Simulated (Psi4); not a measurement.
Run report: SiHClF, single-point calculation

SiHClF, multiplicity 2, computed with wB97M-D3(BJ)/aug-pcseg-0, UKS, DKH2 (Psi4 1.11).

The geometry comes from this level: GFN2-xTB.

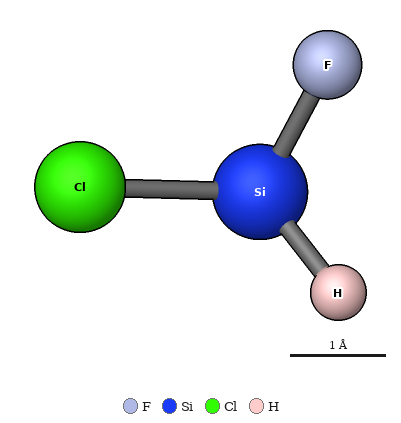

*The input geometry (ball-and-stick view, seen on its broad side).*

Bond lengths as drawn: Cl–Si 2.01 Å, F–Si 1.62 Å and H–Si 1.45 Å.

**Results in brief**

- outcome: converged
- total energy: −850.954225 hartree
- dispersion energy: −0.003253 hartree
- basis functions: 50
- ⟨S²⟩: 0.751
- dipole moment: 2.57 D
- hardware: 1 thread of Intel Xeon @ 2.50GHz (Skylake/Cascade Lake), 64 GiB of memory available, shared host
- wall time: 13 s
- peak memory: 0.5 GiB

Settings chosen away from the usual ones: df_scf_guess set to false.

**Input file (input.in)**
```
memory 1600 MB

molecule mol {
  0 2
  F     -1.87640356    -0.64687215     2.00783401
  Si    -0.38718599    -0.42180577    -0.65656644
  Cl     3.27419618    -1.03299989     0.14261763
  H     -1.01060663     2.10167781    -1.49388519
  units au
  symmetry c1
  no_reorient
  no_com
}

set basis aug-pcseg-0
set reference uks
set df_scf_guess false
set relativistic dkh
set dkh_order 2

energy_value, wavefunction = energy('wb97m-d3bj', return_wfn=True)
print_variables()
```

Command:
```bash
psi4 -i input.in -o input.out -n 1
```

**Output**
```
Psi4 1.11 release

Relativistic analytic gradients are not implemented yet, re-routing to finite differences.

   => Loading Basis Set <=

    Name: AUG-PCSEG-0
    Role: ORBITAL
    Keyword: BASIS

   => WB97M-D3BJ: Empirical Dispersion <=

        s6 =       1.000000
        s8 =       0.390800
        a1 =       0.566000
        a2 =       3.128000

         ---------------------------------------------------------
                                   SCF
                              UKS Reference
                        1 Threads,   1525 MiB Core
         ---------------------------------------------------------

  ==> Geometry <==

    Molecular point group: c1
    Full point group: C1

    Geometry (in Bohr), charge = 0, multiplicity = 2:

       Center              X                  Y                   Z               Mass
    ------------   -----------------  -----------------  -----------------  -----------------
         F           -1.876403560000    -0.646872150000     2.007834010000    18.998403162730
         SI          -0.387185990000    -0.421805770000    -0.656566440000    27.976926534650
         CL           3.274196180000    -1.032999890000     0.142617630000    34.968852682000
         H           -1.010606630000     2.101677810000    -1.493885190000     1.007825032230

  Running in c1 symmetry.

  Rotational constants: A =      0.49653  B =      0.12314  C =      0.10443 [cm^-1]
  Rotational constants: A =  14885.57920  B =   3691.62758  C =   3130.61570 [MHz]
  Nuclear repulsion =  141.879665284982622

  Charge       = 0
  Multiplicity = 2
  Electrons    = 41
  Nalpha       = 21
  Nbeta        = 20

  ==> Algorithm <==

  SCF Algorithm Type is DF.
  DIIS enabled.
  MOM disabled.
  Fractional occupation disabled.
  Guess Type is SAD.
  Energy threshold   = 1.00e-06
  Density threshold  = 1.00e-06
  Integral threshold = 1.00e-12

  ==> Primary Basis <==

  Basis Set: AUG-PCSEG-0
    Blend: AUG-PCSEG-0
    Number of shells: 28
    Number of basis functions: 50
    Number of Cartesian functions: 50
    Spherical Harmonics?: true
    Max angular momentum: 1

  ==> DFT Potential <==

   => LibXC <=

    Version 7.1.2

   => Composite Functional: WB97M-D3BJ <=

    wB97M-V with D3(BJ) instead of VV10 dispersion

    Deriv               =              1
    GGA                 =           TRUE
    Meta                =           TRUE

    Exchange Hybrid     =           TRUE
    MP2 Hybrid          =          FALSE

   => Exchange-Correlation Functionals <=

    1.0000   wB97M-V exchange-correlation functional

   => Exact (HF) Exchange <=

    0.8500            HF,LR [omega = 0.3000]
    0.1500               HF

   => LibXC Density Thresholds  <==

    XC_HYB_MGGA_XC_WB97M_V:  1.00E-13

   => Molecular Quadrature <=

    Radial Scheme          =       TREUTLER
    Pruning Scheme         =           NONE
    Nuclear Scheme         =       TREUTLER

    Blocking Scheme        =         OCTREE
    BS radius alpha        =              1
    Pruning alpha          =              1
    Radial Points          =             75
    Spherical Points       =            302
    Total Points           =          88226
    Total Blocks           =            726
    Max Points             =            256
    Max Functions          =             49
    Weights Tolerance      =       1.00E-15

   => Loading Basis Set <=

    Name: (AUG-PCSEG-0 AUX)
    Role: JKFIT
    Keyword: DF_BASIS_SCF

   => Loading Basis Set <=

    Name: (AUG-PCSEG-0 AUX)
    Role: DECON
    Keyword: BASIS_RELATIVISTIC

  ==> Integral Setup <==

  DFHelper Memory: AOs need 0.021 GiB; user supplied 0.857 GiB.
  SCF_SUBTYPE=INCORE selected. In-core MEM_DF algorithm will be used.
  Using in-core AOs.

  ==> MemDFJK: Density-Fitted J/K Matrices <==

    J tasked:                   Yes
    K tasked:                   Yes
    wK tasked:                  Yes
    Omega:                3.000E-01
    Memory [MiB]:               878
    Algorithm:                 Core
    Schwarz Cutoff:           1E-12
    Mask sparsity (%):       2.0000
    Fitting Condition:        1E-10

   => Auxiliary Basis Set <=

  Basis Set: (AUG-PCSEG-0 AUX)
    Blend: DEF2-UNIVERSAL-JKFIT
    Number of shells: 107
    Number of basis functions: 351
    Number of Cartesian functions: 423
    Spherical Harmonics?: true
    Max angular momentum: 4

  Cached 100.0% of DFT collocation blocks in 0.260 [GiB].

    Computing 2-order Douglas-Kroll-Hess integrals.
    Adding Douglas-Kroll-Hess corrections to the potential integrals.
  Minimum eigenvalue in the overlap matrix is 3.7345217475E-03.
  Reciprocal condition number of the overlap matrix is 6.3149787376E-04.
    Using symmetric orthogonalization.

  ==> Pre-Iterations <==

  SCF Guess: Superposition of Atomic Densities via on-the-fly atomic UHF (no occupation information).

   -------------------------
    Irrep   Nso     Nmo
   -------------------------
     A         50      50
   -------------------------
    Total      50      50
   -------------------------

  ==> Iterations <==

                           Total Energy        Delta E     RMS |[F,P]|

   @DF-UKS iter SAD:  -850.65319112848874   -8.50653e+02   0.00000e+00
   @DF-UKS iter   1:  -850.88597121707585   -2.32780e-01   8.73369e-03 DIIS/ADIIS
   @DF-UKS iter   2:  -850.88221463012826    3.75659e-03   9.94694e-03 DIIS/ADIIS
   @DF-UKS iter   3:  -850.95357587671526   -7.13612e-02   6.81998e-04 DIIS/ADIIS
   @DF-UKS iter   4:  -850.95411642718568   -5.40550e-04   2.67826e-04 DIIS/ADIIS
   @DF-UKS iter   5:  -850.95421734529259   -1.00918e-04   3.56756e-05 DIIS
   @DF-UKS iter   6:  -850.95422425086315   -6.90557e-06   1.10580e-05 DIIS
   @DF-UKS iter   7:  -850.95422511782181   -8.66959e-07   2.83016e-06 DIIS
   @DF-UKS iter   8:  -850.95422517699535   -5.91735e-08   9.44007e-07 DIIS
  Energy and wave function converged.

  ==> Post-Iterations <==

   Electrons on quadrature grid:
      Nalpha   =   21.0000073407 ; deviation = 7.341e-06
      Nbeta    =   20.0000072913 ; deviation = 7.291e-06
      Ntotal   =   41.0000146320 ; deviation = 1.463e-05

   @Spin Contamination Metric:   1.079627750E-03
   @S^2 Expected:                7.500000000E-01
   @S^2 Observed:                7.510796278E-01
   @S   Expected:                5.000000000E-01
   @S   Observed:                5.000000000E-01

    Orbital Energies [Eh]
    ---------------------

    Alpha Occupied:

       1A   -102.206973     2A    -66.662004     3A    -24.969821
       4A     -9.672954     5A     -7.417198     6A     -7.409114
       7A     -7.408254     8A     -5.543311     9A     -3.901800
      10A     -3.900483    11A     -3.897923    12A     -1.360009
      13A     -1.012638    14A     -0.705997    15A     -0.601602
      16A     -0.586775    17A     -0.576153    18A     -0.512740
      19A     -0.479618    20A     -0.467736    21A     -0.341157

    Alpha Virtual:

      22A      0.019005    23A      0.026136    24A      0.029019
      25A      0.052630    26A      0.072611    27A      0.105679
      28A      0.118810    29A      0.137933    30A      0.164834
      31A      0.172279    32A      0.187909    33A      0.217977
      34A      0.321162    35A      0.350207    36A      0.360554
      37A      0.374415    38A      0.416699    39A      0.671240
      40A      0.712543    41A      0.758189    42A      0.866668
      43A      0.976435    44A      1.203308    45A      1.220573
      46A      1.263754    47A      1.884827    48A      2.159613
      49A      2.178631    50A      2.291919

    Beta Occupied:

       1A   -102.205970     2A    -66.657990     3A    -24.967474
       4A     -9.672072     5A     -7.415419     6A     -7.407661
       7A     -7.406996     8A     -5.538929     9A     -3.898303
      10A     -3.895387    11A     -3.890062    12A     -1.354774
      13A     -1.006749    14A     -0.689816    15A     -0.591370
      16A     -0.578491    17A     -0.562731    18A     -0.499154
      19A     -0.469785    20A     -0.464077

    Beta Virtual:

      21A     -0.081216    22A      0.022136    23A      0.024854
      24A      0.030710    25A      0.053831    26A      0.073073
      27A      0.115028    28A      0.126571    29A      0.141590
      30A      0.164904    31A      0.173387    32A      0.202183
      33A      0.218892    34A      0.323929    35A      0.351025
      36A      0.361291    37A      0.382849    38A      0.418873
      39A      0.682573    40A      0.731128    41A      0.782409
      42A      0.892203    43A      0.980046    44A      1.207645
      45A      1.224401    46A      1.268154    47A      1.888146
      48A      2.166925    49A      2.180628    50A      2.297015

    Final Occupation by Irrep:
              A
    DOCC [    20 ]
    SOCC [     1 ]
    NA   [    21 ]
    NB   [    20 ]

  @DF-UKS Final Energy:  -850.95422517699535

   => Energetics <=

    Nuclear Repulsion Energy =            141.8796652849826216
    One-Electron Energy =               -1458.0885007730989855
    Two-Electron Energy =                 510.9622909950181224
    DFT Exchange-Correlation Energy =     -45.7044279381592489
    Empirical Dispersion Energy =          -0.0032527457378223
    VV10 Nonlocal Energy =                  0.0000000000000000
    Total Energy =                       -850.9542251769953509

  UHF NO Occupations:
  HONO-2 :   19  A 1.9998518
  HONO-1 :   20  A 1.9997643
  HONO-0 :   21  A 1.0000000
  LUNO+0 :   22  A 0.0002357
  LUNO+1 :   23  A 0.0001482
  LUNO+2 :   24  A 0.0001128
  LUNO+3 :   25  A 0.0000256

Computation Completed

Properties will be evaluated at   0.000000,   0.000000,   0.000000 [a0]

Properties computed using the SCF density matrix

 Multipole Moments:

 ------------------------------------------------------------------------------------
     Multipole            Electronic (a.u.)      Nuclear  (a.u.)        Total (a.u.)
 ------------------------------------------------------------------------------------

 L = 1.  Multiply by 2.5417464519 to convert [e a0] to [Debye]
 Dipole X            :        -32.6365059           32.3424925           -0.2940134
 Dipole Y            :         27.4631015          -27.1864504            0.2766510
 Dipole Z            :        -10.7383592            9.8091904           -0.9291687
 Magnitude           :                                                    1.0130815

 ------------------------------------------------------------------------------------

	total time  =         11 seconds =       0.18 minutes

  Variable Map:
  ----------------------------------------------------------------------------
  "CURRENT ENERGY"                          =>    -850.954225176995
  "CURRENT REFERENCE ENERGY"                =>    -850.954225176995
  "DD SOLVATION ENERGY"                     =>       0.000000000000
  "DFT FUNCTIONAL TOTAL ENERGY"             =>    -850.950972431258
  "DFT TOTAL ENERGY"                        =>    -850.954225176995
  "DFT VV10 ENERGY"                         =>       0.000000000000
  "DFT XC ENERGY"                           =>     -45.704427938159
  "DISPERSION CORRECTION ENERGY"            =>      -0.003252745738
  "GRID ELECTRONS ALPHA"                    =>      21.000007340717
  "GRID ELECTRONS BETA"                     =>      20.000007291272
  "GRID ELECTRONS TOTAL"                    =>      41.000014631988
  "NUCLEAR REPULSION ENERGY"                =>     141.879665284983
  "ONE-ELECTRON ENERGY"                     =>   -1458.088500773099
  "PCM POLARIZATION ENERGY"                 =>       0.000000000000
  "PE ENERGY"                               =>       0.000000000000
  "SCF ITERATION ENERGY"                    =>    -850.954225176995
  "SCF ITERATIONS"                          =>       8.000000000000
  "SCF TOTAL ENERGY"                        =>    -850.954225176995
  "TWO-ELECTRON ENERGY"                     =>     510.962290995018
  "WB97M-D3BJ DISPERSION CORRECTION ENERGY" =>      -0.003252745738
  "XC GRID RADIAL POINTS"                   =>      75.000000000000
  "XC GRID SPHERICAL POINTS"                =>     302.000000000000
  "XC GRID TOTAL POINTS"                    =>   88226.000000000000

  Array Variable Map:
  ----------------------------------------------------------------------------
  "CURRENT DIPOLE"                          =>      -0.294013368924 ... -0.929168727257 1 by 3
  "SCF DIPOLE"                              =>      -0.294013368924 ... -0.929168727257 1 by 3
  "SCF TOTAL ENERGIES"                      =>    -850.653191128489 ... -850.954225176995 1 by 9

    Psi4 run time: 0:00:11.22
```
